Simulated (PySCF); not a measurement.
**Run report: C₃H₆O₂, NMR shielding calculation**

The run: NMR shielding calculation of C₃H₆O₂ (Ethyl formate), SMILES CCOC=O. Method and program: GIAO wB97X-D/pcSseg-1 NMR shielding, non-relativistic, IEF-PCM cyclohexane (PySCF 2.14.0).

The geometry comes from this level: GFN2-xTB. Figures and captions count atoms from 1; the log counts them from 0 in places.

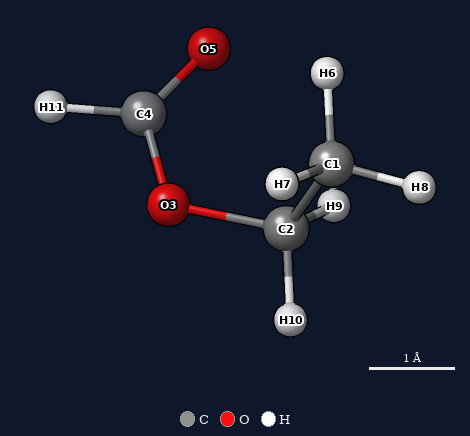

**Figure 1.** The input geometry (ball-and-stick view, seen at a tilt; atoms are numbered from 1 in the order of the input). Bond lengths as drawn: C–C 1.52 Å, C–H 1.09 to 1.10 Å and C–O 1.20 to 1.43 Å.

**The input**
```
{"job": {"xc": "wB97X-D", "basis": "pcSseg-1", "solvent": "cyclohexane", "kind": "nmr", "pop": true}, "charge": 0, "multiplicity": 1}
C     -1.171289     0.492576    -0.304165
C     -0.291578    -0.712497    -0.006048
O      1.099565    -0.369805    -0.072333
C      1.646604     0.140928     1.013923
O      1.115203     0.338248     2.066247
H     -1.025540     1.257447     0.454668
H     -0.923516     0.909026    -1.277434
H     -2.214676     0.190543    -0.302638
H     -0.509724    -1.104685     0.992403
H     -0.428348    -1.495715    -0.754125
H      2.708723     0.356604     0.803696
```

The first line tells a small driver script what to run in PySCF; the rest is the geometry in Å.

Run on 1 CPU thread, shared host.

Launched with:
```bash
OMP_NUM_THREADS=1 python <driver script> task.json out
```

**Output**
```
coarse grid: 9152 points
cycle   1  E = -268.0675029161  dE =  8.207e-01  |g| = 9.039e-01  |ddm| = 2.722e+00
cycle   2  E = -267.9812742578  dE =  8.623e-02  |g| = 1.190e+00  |ddm| = 1.034e+00
cycle   3  E = -268.2179874633  dE = -2.367e-01  |g| = 1.236e-01  |ddm| = 6.084e-01
cycle   4  E = -268.2201171151  dE = -2.130e-03  |g| = 5.868e-02  |ddm| = 8.537e-02
cycle   5  E = -268.2206851132  dE = -5.680e-04  |g| = 8.594e-03  |ddm| = 3.084e-02
cycle   6  E = -268.2207013395  dE = -1.623e-05  |g| = 2.943e-03  |ddm| = 8.103e-03
cycle   7  E = -268.2207037268  dE = -2.387e-06  |g| = 6.470e-04  |ddm| = 2.900e-03
final grid: 88272 points
cycle   8  E = -268.2720924100  dE = -1.073e-04  |g| = 4.395e-03  |ddm| = 2.901e-02
cycle   9  E = -268.2720932833  dE = -8.733e-07  |g| = 4.815e-03  |ddm| = 6.390e-03
cycle  10  E = -268.2720971169  dE = -3.834e-06  |g| = 7.690e-04  |ddm| = 2.456e-03
cycle  11  E = -268.2720972081  dE = -9.123e-08  |g| = 4.688e-04  |ddm| = 9.061e-04
cycle  12  E = -268.2720972532  dE = -4.505e-08  |g| = 9.125e-05  |ddm| = 3.666e-04
cycle  13  E = -268.2720972548  dE = -1.599e-09  |g| = 2.704e-05  |ddm| = 8.278e-05
cycle  14  E = -268.2720972551  dE = -2.758e-10  |g| = 5.560e-06  |ddm| = 4.260e-05
```

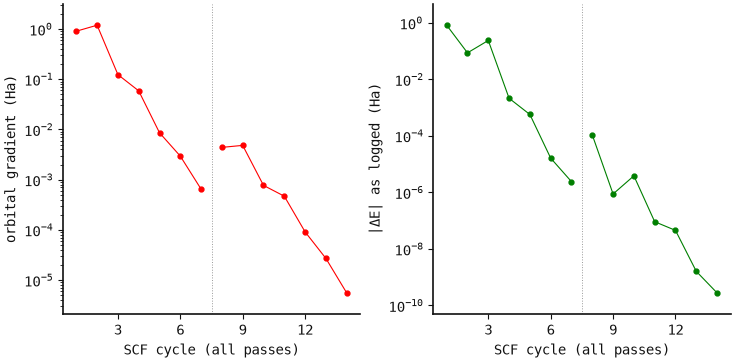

**Figure 2.** Convergence of the self-consistent field: orbital gradient and size of the energy change against the SCF cycle. The dotted line marks the change from a coarse to the final integration grid. The first 7 cycles use a coarse grid, the final grid takes over at cycle 8, and the field converges after 14 cycles in all.

```
converged SCF energy = -268.2720972551

GIAO shielding tensors (ppm)
atom      isotropic    diamagn.    paramagn.     s11        s22        s33       span
  0 C      170.045     249.419     -79.374    150.532    173.842    185.760     35.228
  1 C      124.548     246.985    -122.437     83.070    123.666    166.909     83.839
  2 O      119.995     400.483    -280.488    -58.626    181.326    237.285    295.911
  3 C       18.762     246.647    -227.885    -82.272     61.070     77.488    159.759
  4 O      -86.745     402.765    -489.510   -371.052   -204.714    315.531    686.583
  5 H       30.124      31.374      -1.250     25.648     29.881     34.842      9.194
  6 H       30.463      30.655      -0.192     26.702     28.421     36.266      9.564
  7 H       30.802      29.681       1.121     26.988     27.673     37.745     10.756
  8 H       26.756      31.385      -4.628     23.316     26.762     30.191      6.875
  9 H       27.870      30.154      -2.285     22.935     27.728     32.945     10.010
 10 H       23.716      26.590      -2.875     19.202     23.915     28.030      8.828
```

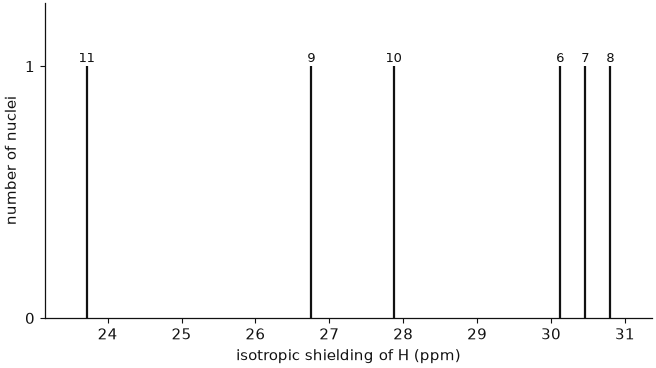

**Figure 3.** Isotropic shieldings of the hydrogen nuclei in this fixed geometry, labelled by atom number; shielding grows to the right, so chemical shift grows to the left. The least shielded is H11 (23.7 ppm), the most shielded H8 (30.8 ppm).

**Summary**

```csv
quantity,value
outcome,converged
total energy,−268.272097 hartree
HOMO,−10.24 eV
LUMO,2.17 eV
dipole moment,2.28 D
"isotropic shielding, C",18.8 to 170.0 ppm
"isotropic shielding, O",−86.7 to 120.0 ppm
"isotropic shielding, H",23.7 to 30.8 ppm
wall time,9.3 s
peak memory,0.58 GiB
```

Hardware: one thread of Arm Neoverse V1. The machine was shared with other jobs.
